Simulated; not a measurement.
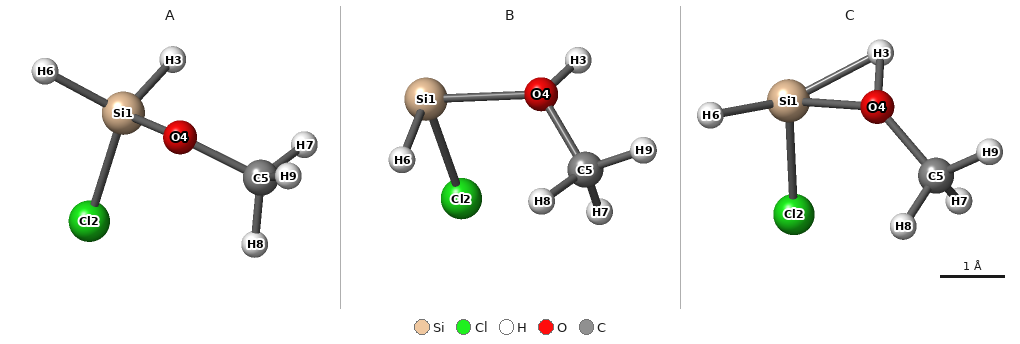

Three geometries of CH$_{5}$ClOSi: a saddle point and the two minima that it joins, in shuffled order. A ball-and-stick model, seen at a tilt. Sticks join atoms that are closer than about 1.2 times the sum of their covalent radii (a little more with hydrogen).

Stationary points at PBE0-D4/def2-TZVP, single-point energies with CCSD(T)/CBS, B97M-V, CCSD(T) (def2-TZVPP where no basis is named). The energies are electronic, without zero-point or thermal terms, and both ends are the minima reached downhill from the saddle, with any fragments still in contact. CCSD(T)/CBS stands for a frozen-core estimate: MP2 correlation extrapolated from def2-TZVPP and def2-QZVPP, CCSD(T) minus MP2 from the smaller set.

Identify the saddle point and describe the reaction.

Answer. Frame C is the saddle point. From B over the saddle to A, a bond forms: Si1–H3 (2.47 → 1.64 → 1.48 Å). A bond breaks: H3–O4 (0.96 → 1.26 → 2.57 Å). Bonds that stay but change much: Si1–O4 (1.99 → 1.83 → 1.63 Å). The saddle has one imaginary mode, 1550i cm⁻¹. With CCSD(T)/CBS the barrier is 28.1 kcal/mol from B and 80.7 kcal/mol from A, and A lies 52.7 kcal/mol below B.

```
      level  barrier from B (kcal/mol)  barrier from A (kcal/mol)  A less B (kcal/mol)
CCSD(T)/CBS                       28.1                       80.7                −52.7
     B97M-V                       25.6                       77.3                −51.7
    CCSD(T)                       28.5                       80.7                −52.3
```

Against CCSD(T)/CBS, CCSD(T) comes closest on the barrier from B (+0.4 kcal/mol) and B97M-V misses most (−2.5 kcal/mol). At 1 of the 3 structures the mean-field solution behind CCSD(T) isn't stable (a lower one of broken symmetry exists), so those energies are less reliable.

Wall-clock times with 9 atoms in the input, where recorded: B97M-V/def2-TZVPP (3 runs), 5 to 6.5 s each; CCSD(T)/def2-TZVPP (3 runs), 51 to 52 s each; PBE0-D4/def2-TZVP vibrational analysis (3 runs), 67 to 73 s each. They ran on 4 threads (processor not recorded). This isn't a like-for-like benchmark. The program was a development build.
